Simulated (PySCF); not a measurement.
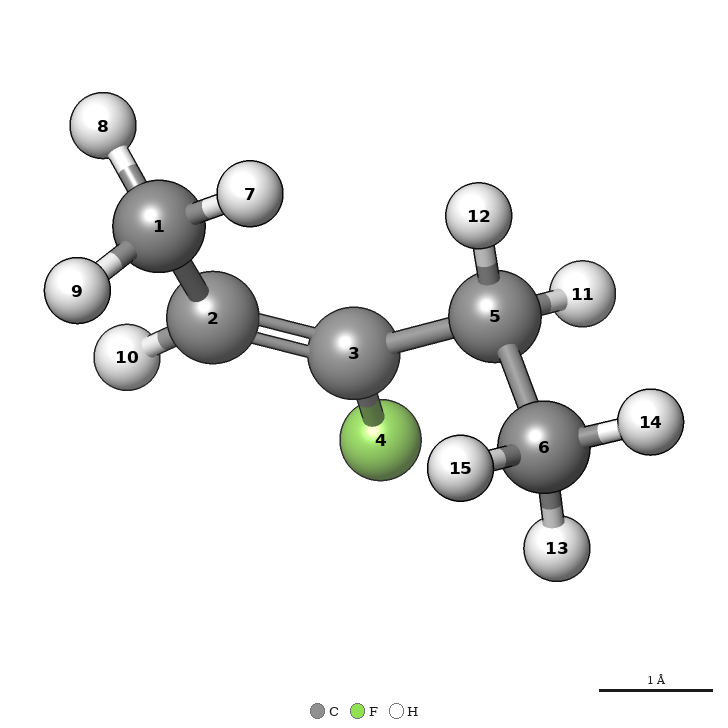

The view is orthographic, and the bar gives the scale. Geometry: an end point of a reaction path computed with GFN2-xTB.

Write Cartesian coordinates in Å in the frame of the picture: x to the right, y up, z towards the viewer, origin at the mean of the atomic positions.

```xyz
15
C5H9F
C   -1.81   0.96   0.45
C   -1.33   0.15  -0.70
C   -0.07  -0.17  -0.97
F    0.16  -0.94  -2.07
C    1.18   0.16  -0.23
C    1.62  -1.01   0.66
H   -1.00   1.25   1.11
H   -2.31   1.86   0.09
H   -2.54   0.39   1.02
H   -2.10  -0.20  -1.38
H    1.96   0.36  -0.97
H    1.04   1.06   0.37
H    1.74  -1.91   0.06
H    2.57  -0.78   1.14
H    0.88  -1.19   1.43
```

Cost: the PBE0/pcSseg-1 NMR shielding run behind this (15 atoms in its input) took 42 s on one thread (processor not recorded).
